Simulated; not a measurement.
# 1T-MgF2 monolayer in a perpendicular field, part 3 of 4

Aim: how the 1T-MgF2 monolayer screens a field along its normal, and what the field does to its bands. A positive field points along +c.

Plane-wave DFT, PBE-D3(BJ), built-in PAW (the session's first sound run).

So far, gap along the path (eV): step 3 (single point, field 0, start network) 7.50; step 5 (field -0.1 V/Å) 7.49; step 6 (field 0.2 V/Å) 7.46; step 7 (field -0.2 V/Å) 7.46; step 8 (field 0.35 V/Å) 7.38.

### 9. Response, atoms held

This step: plane-wave DFT, PBE-D3(BJ), built-in PAW; response to a field along the normal, atoms held.

The dipoles give the slope, and the difference of two potentials shows where the field is screened.

Numbers from this step:

```yaml
equivalent_conductor_thickness_p_eps_0ae: 2.061 Å
distance_between_the_outer_atoms: 1.893 Å
```

Dipole of the cell against applied field:

| applied field (V/Å) | dipole of the cell (e·Å) |
| --- | --- |
| -0.200 | -0.0189 |
| -0.100 | -0.00945 |
| 0.000 | 2.0e-7 |
| 0.100 | 0.00945 |
| 0.200 | 0.0189 |
| 0.350 | 0.0331 |

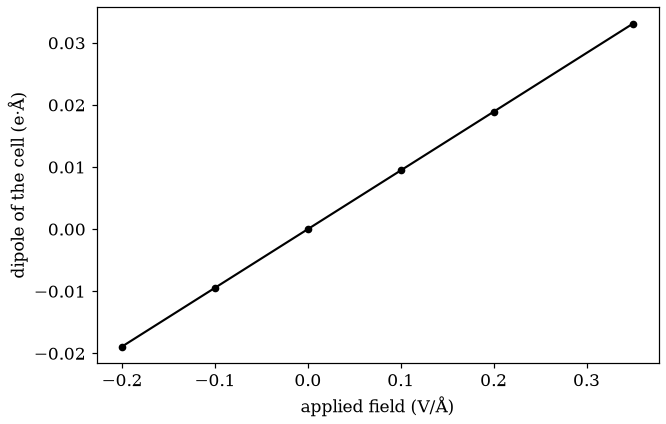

Dipole of the cell, plotted against applied field.

Local field over the applied field, running mean. From the potentials at -0.1 and 0.1 V/Å; running mean over 2.5 Å. Table of local field over applied field by z:

| z (Å) | local field over applied field |
| --- | --- |
| 5 | 1.000 |
| 6 | 0.996 |
| 7 | 0.944 |
| 8 | 0.745 |
| 9 | 0.540 |
| 10 | 0.438 |
| 11 | 0.559 |
| 12 | 0.770 |
| 13 | 0.957 |
| 14 | 0.997 |
| 15 | 1.000 |

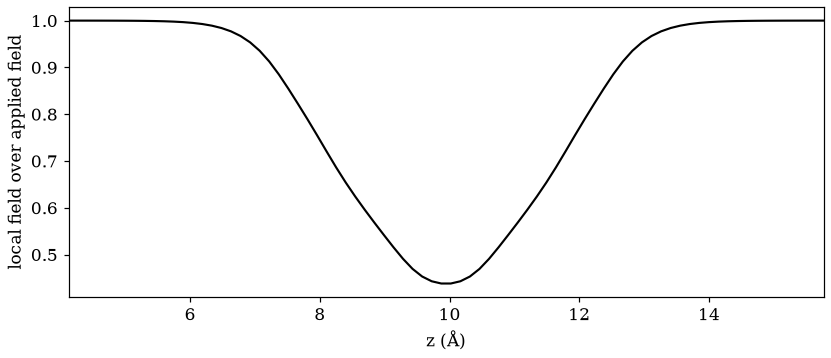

Local field over applied field against z.

The induced electron density oscillates, so the rows of the table below give means over windows of 0.74 Å about each position, cut where the curve ends. Its maxima inside the range that stand out by 2 % of the span (Å: e/Å³ per V/Å): 8.40: 0.00327, 9.14: 0.00101, 10.31: 0.00128, 11.05: -3.5e-4. Its minima: 8.84: 3.5e-4, 9.58: -0.00128, 10.76: -0.00101, 11.49: -0.00327.

Electrons, planar mean, per unit field. The induced electron density by z; means over each step:

| z (Å) | induced electron density (e/Å³ per V/Å) |
| --- | --- |
| 4.50 | 1.9e-7 |
| 5.24 | 1.8e-6 |
| 5.98 | 1.6e-5 |
| 6.72 | 1.3e-4 |
| 7.46 | 7.9e-4 |
| 8.20 | 0.00263 |
| 8.94 | 9.1e-4 |
| 9.68 | -5.7e-4 |
| 10.42 | 4.2e-4 |
| 11.16 | -0.00155 |
| 11.90 | -0.00219 |
| 12.64 | -5.0e-4 |
| 13.38 | -7.5e-5 |
| 14.12 | -9.1e-6 |
| 14.86 | -9.9e-7 |
| 15.60 | -1.3e-7 |

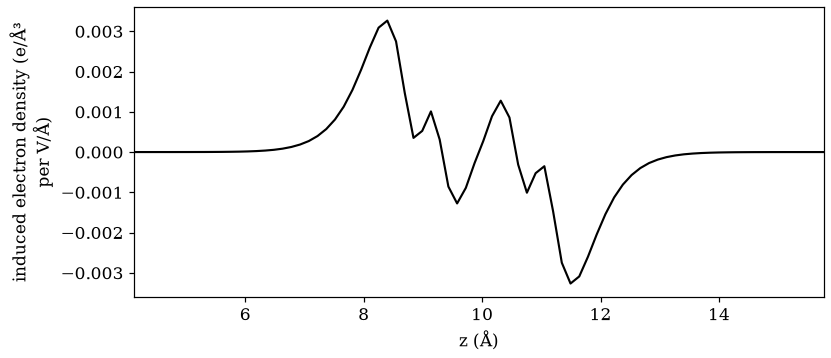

Induced electron density, plotted against z.

The smaller of the gaps on the path and on the k-mesh, counted as 0 under 0.03 eV; in a wide-gap layer a fall can come from a state in the tilted vacuum. Table of gap by applied field:

| applied field (V/Å) | gap (eV) |
| --- | --- |
| -0.200 | 7.46 |
| -0.100 | 7.49 |
| 0.000 | 7.50 |
| 0.100 | 7.49 |
| 0.200 | 7.46 |
| 0.350 | 7.38 |

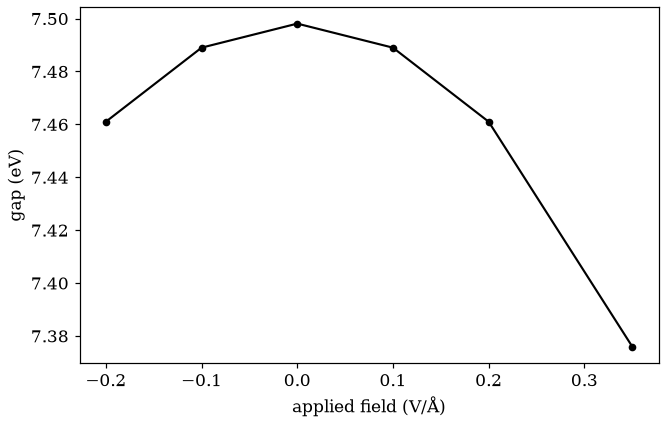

Gap, plotted against applied field.

By hand: between -0.1 and 0.1 V/Å the dipole changes by 0.01890 e·Å, a slope of 0.09450 e·Å²/V. A perfect conductor of thickness t has p = ε₀AEt, so t = 180.95 × 0.09450 / 8.295 = 2.06 Å (e/ε₀ = 180.95 V·Å, A in Å²).

The induced dipole is that of a conductor 2.06 Å thick.

### 10. Same geometry, cutoff 420 eV, functional LDA

This step: plane-wave DFT, LDA, built-in PAW.

The geometry is kept and the functional is LDA; other changes against the main runs: SCF threshold 1.0e-10 → 1.0e-09 eV, k-mesh 18×18×1 → 12×12×1 and no dispersion term, which doesn't act on the electrons.

Contents of input.yaml:

```yaml
crystal:
  lattice:
    - [3.0949034592, 0.0, 0.0]
    - [-1.5474517296, 2.6802650179, 0.0]
    - [0.0, 0.0, 19.8928449848]
  atoms:
    - { symbol: F, position: [0.6666666667, 0.3333333333, 0.4524239749] }
    - { symbol: Mg, position: [0.0, 0.0, 0.5] }
    - { symbol: F, position: [0.3333333333, 0.6666666667, 0.5475760251] }
kpoints:
  mp_grid: { grid: [12, 12, 1] }
hamiltonian:
  xc: lda
scf:
  occupations: { method: fermi_dirac, width: 0.02585 }
  convergence: { dr2_threshold: 1.0e-09 }
efield:
  axis: 3
  dipole_correction: true
  ramp_position: 0.913
  ramp_width: 0.1739
  amplitude: 0.1
output:
  write_potential: true
  write_density: true
  volumetric_format: npy
```

On the command line:

```sh
$ dft run input.yaml --threads 2 --pin off --max-ram 3072MiB --backend cpu --events-out ev --progress --plain --runs-dir out
```

Numbers of over 12 decimals in the logs are rounded to 6 here.

What it wrote:

```text
[...]
Crystal: 3 atoms, lattice volume = 165.014 Å³
Basis set: ecut = 420 eV, 3187 PW (Γ)
Bands: 16, of which v1, the nominal top of the filled ones, is band 12 counted from 1 (11 counted from 0)
Symmetry: 6 space group operations
k-points: 19 of 144 (time reversal used)
[...]
SCF iter   1: F=—  HF=-3495.049868 eV  |F-HF|=—  |Δ(HF+E_count)|=         —  Δρ=4.86e-2  dr2=3.62e0  ethr=3.10e-3  p=0.016 e·Å  D=1.76e-2 V/Å  ΔV_dip=-0.35 eV  dr2_dipole=9.47e-5  V_vac-E_F(+/−)=9.24/8.01 eV  ⟨swp⟩=7.6  Hψ=1886  notcnv=0
[...]
SCF iter   9: F=-3493.845383 eV  HF=-3493.845383 eV  |F-HF|=5.55e-11  |Δ(HF+E_count)|=  1.89e-10  Δρ=4.94e-7  dr2=1.71e-10  ethr=4.17e-12  p=0.009 e·Å  D=1.04e-2 V/Å  ΔV_dip=-0.21 eV  dr2_dipole=2.38e-12  V_vac-E_F(+/−)=7.05/5.68 eV  ⟨swp⟩=5.0  Hψ=1145  notcnv=0
SCF 1 converged in 9 iterations: F = -3493.845383 eV  dr2 = 1.71e-10
[...]
SCF converged after 9 iterations
Free energy (F): -3493.845383 eV
[...]
Internal energy: -3493.845383 eV  (E = F + TS)
E sigma→0 (E₀):  -3493.845383 eV
Fermi energy:    -4.046996 eV
Dipole field:    D = 0.010416 V/Å  (p = 0.009498 e·Å, saw-weighted, corrected)
Work function:   not extracted (applied field tilts the vacuum); planar V_es + V_field profile in the machine report
[...]
--- Band table (eV; the first three rows and the last of 19) ---
  k-point 0: bands = [... 8 lower, -8.8129, -8.1574, -8.1574, -8.0141, -0.4129, 1.3717, 2.1063, 3.0219]
  k-point 1: bands = [... 8 lower, -8.8388, -8.2672, -8.1709, -7.9303, -0.1729, 1.5168, 2.2535, 3.1682]
  k-point 2: bands = [... 8 lower, -8.9073, -8.4937, -8.2083, -7.8151, 0.4786, 1.9427, 2.6925, 3.6004]
  k-point 18: bands = [... 8 lower, -9.9691, -8.8534, -8.0622, -8.0198, 5.5690, 6.0808, 6.1644, 6.5465]
```

Wall time 3 s (2 threads of AMD EPYC 7B13 (Zen 3), shared host); peak memory 0.42 GiB.

Numbers from this step:

* dipole along the normal: 0.009498 e·Å

The dipole is 0.00950 e·Å.

### 11. Same geometry, cutoff 420 eV, functional LDA (run 2)

The same run in the opposite field.

input.yaml: that of step 10 with these lines changed.

```diff
@@ -21,3 +21,3 @@
   ramp_width: 0.1739
-  amplitude: 0.1
+  amplitude: -0.1
 output:
```

What it wrote:

```text
[...]
Crystal: 3 atoms, lattice volume = 165.014 Å³
Basis set: ecut = 420 eV, 3187 PW (Γ)
Bands: 16, of which v1, the nominal top of the filled ones, is band 12 counted from 1 (11 counted from 0)
Symmetry: 6 space group operations
k-points: 19 of 144 (time reversal used)
[...]
--- Band table (eV; the first three rows and the last of 19) ---
  k-point 0: bands = [... 8 lower, -8.8131, -8.1576, -8.1576, -8.0143, -0.4130, 1.3715, 2.1064, 3.0221]
  k-point 1: bands = [... 8 lower, -8.8389, -8.2674, -8.1710, -7.9305, -0.1731, 1.5166, 2.2536, 3.1684]
  k-point 2: bands = [... 8 lower, -8.9074, -8.4939, -8.2085, -7.8153, 0.4784, 1.9425, 2.6926, 3.6005]
  k-point 18: bands = [... 8 lower, -9.9693, -8.8535, -8.0624, -8.0200, 5.5688, 6.0807, 6.1642, 6.5463]
[key lines of the parts left out:]
SCF converged after 9 iterations
Free energy (F): -3493.845383 eV
Fermi energy:    -4.047173 eV
Dipole field:    D = -0.010416 V/Å  (p = -0.009498 e·Å, saw-weighted, corrected)
```

Elapsed: 3.1 s, on 2 threads; peak memory 0.42 GiB; 5.8 s of CPU time.

The dipole is -0.00950 e·Å.

### 12. Response at this level

This step: plane-wave DFT, LDA, built-in PAW; response to a field along the normal, atoms held.

The two signs of the field give the slope at this level.

This step gave:

```yaml
equivalent_conductor_thickness_p_eps_0ae: 2.072 Å
```

The induced dipole is that of a conductor 2.07 Å thick.

### 13. Same geometry, cutoff 420 eV, functional PBE

This step: plane-wave DFT, PBE, built-in PAW.

The geometry is kept and the functional is PBE; other changes against the main runs: SCF threshold 1.0e-10 → 1.0e-09 eV, k-mesh 18×18×1 → 12×12×1 and no dispersion term, which doesn't act on the electrons.

input.yaml: that of step 11 with these lines changed.

```diff
@@ -12,3 +12,3 @@
 hamiltonian:
-  xc: lda
+  xc: pbe
 scf:
@@ -21,3 +21,3 @@
   ramp_width: 0.1739
-  amplitude: -0.1
+  amplitude: 0.1
 output:
```

What it wrote:

```text
[...]
Crystal: 3 atoms, lattice volume = 165.014 Å³
Basis set: ecut = 420 eV, 3187 PW (Γ)
Bands: 16, of which v1, the nominal top of the filled ones, is band 12 counted from 1 (11 counted from 0)
Symmetry: 6 space group operations
k-points: 19 of 144 (time reversal used)
[...]
--- Band table (eV; the first three rows and the last of 19) ---
  k-point 0: bands = [... 8 lower, -8.4417, -7.7999, -7.7999, -7.6588, 0.0718, 1.5630, 2.1578, 3.0759]
  k-point 1: bands = [... 8 lower, -8.4666, -7.9055, -7.8130, -7.5781, 0.3047, 1.7058, 2.3046, 3.2241]
  k-point 2: bands = [... 8 lower, -8.5327, -8.1244, -7.8494, -7.4664, 0.9400, 2.1297, 2.7427, 3.6639]
  k-point 18: bands = [... 8 lower, -9.5578, -8.4691, -7.7076, -7.6650, 6.2088, 6.6905, 6.7882, 7.0530]
[key lines of the parts left out:]
SCF converged after 9 iterations
Free energy (F): -3545.241841 eV
Fermi energy:    -3.630370 eV
Dipole field:    D = 0.010365 V/Å  (p = 0.009453 e·Å, saw-weighted, corrected)
```

Run time: 3.4 s. Hardware: 2 threads; peak memory 0.42 GiB; 6.2 s of CPU time.

The dipole is 0.00945 e·Å.

### 14. Same geometry, cutoff 420 eV, functional PBE (run 2)

The same run in the opposite field.

input.yaml: that of step 13 with these lines changed.

```diff
@@ -21,3 +21,3 @@
   ramp_width: 0.1739
-  amplitude: 0.1
+  amplitude: -0.1
 output:
```

What it wrote:

```text
[...]
Crystal: 3 atoms, lattice volume = 165.014 Å³
Basis set: ecut = 420 eV, 3187 PW (Γ)
Bands: 16, of which v1, the nominal top of the filled ones, is band 12 counted from 1 (11 counted from 0)
Symmetry: 6 space group operations
k-points: 19 of 144 (time reversal used)
[...]
--- Band table (eV; the first three rows and the last of 19) ---
  k-point 0: bands = [... 8 lower, -8.4419, -7.8001, -7.8001, -7.6589, 0.0716, 1.5628, 2.1580, 3.0760]
  k-point 1: bands = [... 8 lower, -8.4668, -7.9057, -7.8132, -7.5783, 0.3046, 1.7056, 2.3047, 3.2242]
  k-point 2: bands = [... 8 lower, -8.5329, -8.1245, -7.8496, -7.4665, 0.9398, 2.1295, 2.7428, 3.6640]
  k-point 18: bands = [... 8 lower, -9.5580, -8.4693, -7.7078, -7.6652, 6.2086, 6.6903, 6.7880, 7.0529]
[key lines of the parts left out:]
SCF converged after 9 iterations
Free energy (F): -3545.241841 eV
Fermi energy:    -3.630547 eV
Dipole field:    D = -0.010365 V/Å  (p = -0.009453 e·Å, saw-weighted, corrected)
```

Run time: 3.3 s. Hardware: 2 threads; peak memory 0.42 GiB; 6.1 s of CPU time.

The dipole is -0.00945 e·Å.

### 15. Response at this level

This step: plane-wave DFT, PBE, built-in PAW; response to a field along the normal, atoms held.

The induced dipole is that of a conductor 2.06 Å thick.

### 16. Same geometry, cutoff 500 eV, functional r2SCAN

This step: plane-wave DFT, r2SCAN, built-in PAW.

The geometry is kept and the functional is r2SCAN; other changes against the main runs: SCF threshold 1.0e-10 → 1.0e-09 eV, cutoff 420 → 500, k-mesh 18×18×1 → 12×12×1 and no dispersion term, which doesn't act on the electrons.

input.yaml: that of step 14 with these lines changed.

```diff
@@ -12,3 +12,3 @@
 hamiltonian:
-  xc: pbe
+  xc: r2scan
 scf:
@@ -21,3 +21,3 @@
   ramp_width: 0.1739
-  amplitude: -0.1
+  amplitude: 0.1
 output:
```

What it wrote:

```text
[...]
Crystal: 3 atoms, lattice volume = 165.014 Å³
Basis set: ecut = 500 eV, 4213 PW (Γ), exchange–correlation on 96×96×600 points (64 copies of the dense FFT grid, shifted against one another)
Bands: 16, of which v1, the nominal top of the filled ones, is band 12 counted from 1 (11 counted from 0)
Symmetry: 6 space group operations
k-points: 19 of 144 (time reversal used)
[...]
--- Band table (eV; the first three rows and the last of 19) ---
  k-point 0: bands = [... 8 lower, -9.0023, -8.3489, -8.3489, -8.1923, 0.5495, 1.9510, 2.3582, 3.3362]
  k-point 1: bands = [... 8 lower, -9.0266, -8.4509, -8.3623, -8.1160, 0.7832, 2.0977, 2.5046, 3.4866]
  k-point 2: bands = [... 8 lower, -9.0914, -8.6653, -8.3997, -8.0094, 1.4246, 2.5348, 2.9400, 3.9325]
  k-point 18: bands = [... 8 lower, -10.1055, -9.0097, -8.2626, -8.2186, 6.8490, 7.2355, 7.3452, 7.6328]
[key lines of the parts left out:]
SCF converged after 9 iterations
Free energy (F): -3551.188116 eV
Fermi energy:    -3.665009 eV
Dipole field:    D = 0.009951 V/Å  (p = 0.009074 e·Å, saw-weighted, corrected)
```

Wall time 7.2 s (2 threads); peak memory 0.65 GiB; 14 s of CPU time.

The dipole is 0.00907 e·Å.

### 17. Same geometry, cutoff 500 eV, functional r2SCAN (run 2)

The same run in the opposite field.

input.yaml: that of step 16 with these lines changed.

```diff
@@ -21,3 +21,3 @@
   ramp_width: 0.1739
-  amplitude: 0.1
+  amplitude: -0.1
 output:
```

What it wrote:

```text
[...]
Crystal: 3 atoms, lattice volume = 165.014 Å³
Basis set: ecut = 500 eV, 4213 PW (Γ), exchange–correlation on 96×96×600 points (64 copies of the dense FFT grid, shifted against one another)
Bands: 16, of which v1, the nominal top of the filled ones, is band 12 counted from 1 (11 counted from 0)
Symmetry: 6 space group operations
k-points: 19 of 144 (time reversal used)
[...]
--- Band table (eV; the first three rows and the last of 19) ---
  k-point 0: bands = [... 8 lower, -9.0025, -8.3490, -8.3490, -8.1925, 0.5493, 1.9509, 2.3584, 3.3364]
  k-point 1: bands = [... 8 lower, -9.0268, -8.4511, -8.3625, -8.1162, 0.7830, 2.0976, 2.5047, 3.4868]
  k-point 2: bands = [... 8 lower, -9.0916, -8.6655, -8.3998, -8.0096, 1.4244, 2.5347, 2.9402, 3.9327]
  k-point 18: bands = [... 8 lower, -10.1056, -9.0099, -8.2628, -8.2188, 6.8488, 7.2354, 7.3450, 7.6326]
[key lines of the parts left out:]
SCF converged after 9 iterations
Free energy (F): -3551.188116 eV
Fermi energy:    -3.665188 eV
Dipole field:    D = -0.009951 V/Å  (p = -0.009075 e·Å, saw-weighted, corrected)
```

The job ended after 7.8 s (2 threads; peak memory 0.64 GiB; 15 s of CPU time).

The dipole is -0.00907 e·Å.

### 18. Response at this level

This step: plane-wave DFT, r2SCAN, built-in PAW; response to a field along the normal, atoms held.

The induced dipole is that of a conductor 1.98 Å thick.

### 19. Same geometry, cutoff 420 eV, functional HSE06

This step: plane-wave DFT, HSE06, built-in PAW.

The geometry is kept and the functional is HSE06; other changes against the main runs: SCF threshold 1.0e-10 → 1.0e-09 eV, k-mesh 18×18×1 → 12×12×1 and no dispersion term, which doesn't act on the electrons.

input.yaml: that of step 17 with these lines changed.

```diff
@@ -12,3 +12,3 @@
 hamiltonian:
-  xc: r2scan
+  xc: hse06
 scf:
@@ -21,3 +21,3 @@
   ramp_width: 0.1739
-  amplitude: -0.1
+  amplitude: 0.1
 output:
```

What it wrote:

```text
[...]
Crystal: 3 atoms, lattice volume = 165.014 Å³
Basis set: ecut = 420 eV, 3187 PW (Γ)
Bands: 16, of which v1, the nominal top of the filled ones, is band 12 counted from 1 (11 counted from 0)
Symmetry: 6 space group operations
k-points: 19 of 144 (time reversal used)
[...]
k-point 0: bands = [... 8 lower, -10.1412, -9.4555, -9.4555, -9.3237, 0.5702, 1.7819]
  k-point 1: bands = [... 8 lower, -10.1672, -9.5616, -9.4696, -9.2449, 0.7987, 1.9287]
  k-point 2: bands = [... 8 lower, -10.2366, -9.7890, -9.5087, -9.1368, 1.4255, 2.3662]
  k-point 18: bands = [... 8 lower, -11.3114, -10.1518, -9.4034, -9.3609, 6.9223, 7.3371]
  guard bands above this table: 2 of the run's 16 bands. The solve was not asked for them (output.publish_guard_bands: true or output.eigenvalues: true publishes all)
[key lines of the parts left out:]
Free energy (F): -3545.300081 eV
Fermi energy:    -4.219659 eV
Dipole field:    D = 0.009764 V/Å  (p = 0.008904 e·Å, saw-weighted, corrected)
```

The job ended after 1.7 min (2 threads; peak memory 2.3 GiB; 3.3 min of CPU time).

The dipole is 0.00890 e·Å.

### 20. Same geometry, cutoff 420 eV, functional HSE06 (run 2)

The same run in the opposite field.

input.yaml: that of step 19 with these lines changed.

```diff
@@ -21,3 +21,3 @@
   ramp_width: 0.1739
-  amplitude: 0.1
+  amplitude: -0.1
 output:
```

What it wrote:

```text
[...]
Crystal: 3 atoms, lattice volume = 165.014 Å³
Basis set: ecut = 420 eV, 3187 PW (Γ)
Bands: 16, of which v1, the nominal top of the filled ones, is band 12 counted from 1 (11 counted from 0)
Symmetry: 6 space group operations
k-points: 19 of 144 (time reversal used)
[...]
--- Band table (eV; the first three rows and the last of 19) ---
  k-point 0: bands = [... 8 lower, -10.1414, -9.4557, -9.4557, -9.3239, 0.5700, 1.7818]
  k-point 1: bands = [... 8 lower, -10.1674, -9.5618, -9.4698, -9.2451, 0.7985, 1.9285]
  k-point 2: bands = [... 8 lower, -10.2367, -9.7892, -9.5089, -9.1370, 1.4253, 2.3660]
  k-point 18: bands = [... 8 lower, -11.3116, -10.1520, -9.4036, -9.3611, 6.9222, 7.3370]
[...]
[key lines of the parts left out:]
Free energy (F): -3545.300081 eV
Fermi energy:    -4.219838 eV
Dipole field:    D = -0.009764 V/Å  (p = -0.008904 e·Å, saw-weighted, corrected)
```

Elapsed: 95 s, on 2 threads; peak memory 2.3 GiB.

The dipole is -0.00890 e·Å.

### 21. Comparing the runs

Times are for 2 threads of AMD EPYC 7B13 (Zen 3), shared host. Results by setting:

| no. | functional | field | dipole along the normal (e·Å) | time | memory (GiB) |
| --- | --- | --- | --- | --- | --- |
| 1 | lda | 0.1 V/Å | 0.009498 | 3 s | 0.42 |
| 2 | lda | -0.1 V/Å | -0.009498 | 3.1 s | 0.42 |
| 3 | pbe | 0.1 V/Å | 0.009453 | 3.4 s | 0.42 |
| 4 | pbe | -0.1 V/Å | -0.009453 | 3.3 s | 0.42 |
| 5 | r2scan | 0.1 V/Å | 0.009074 | 7.2 s | 0.65 |
| 6 | r2scan | -0.1 V/Å | -0.009075 | 7.8 s | 0.64 |
| 7 | hse06 | 0.1 V/Å | 0.008904 | 1.7 min | 2.3 |
| 8 | hse06 | -0.1 V/Å | -0.008904 | 95 s | 2.3 |

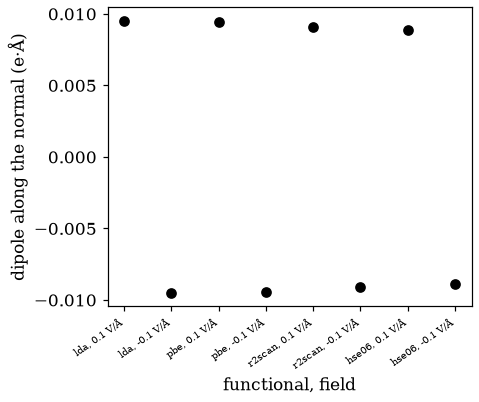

The series as plots.

### 22. Response at this level

This step: plane-wave DFT, HSE06, built-in PAW; response to a field along the normal, atoms held.

The induced dipole is that of a conductor 1.94 Å thick.

(Continued in part 4 of 4.)

[Logs are printed without paths, hosts, clocks, repeated set-up lines and the standing remarks that a program may print on its own settings, such as how far it seeks lower states.]

[Hosts, paths, dates, database ids (printed as entryN), source tags and the programs' standing remarks are cut or masked in the printed files.]

[Maps of the electrostatic potential energy from the program leave out the sawtooth potential of an applied field or a dipole correction, so their vacuum need not be flat; planar profiles and work functions include it.]
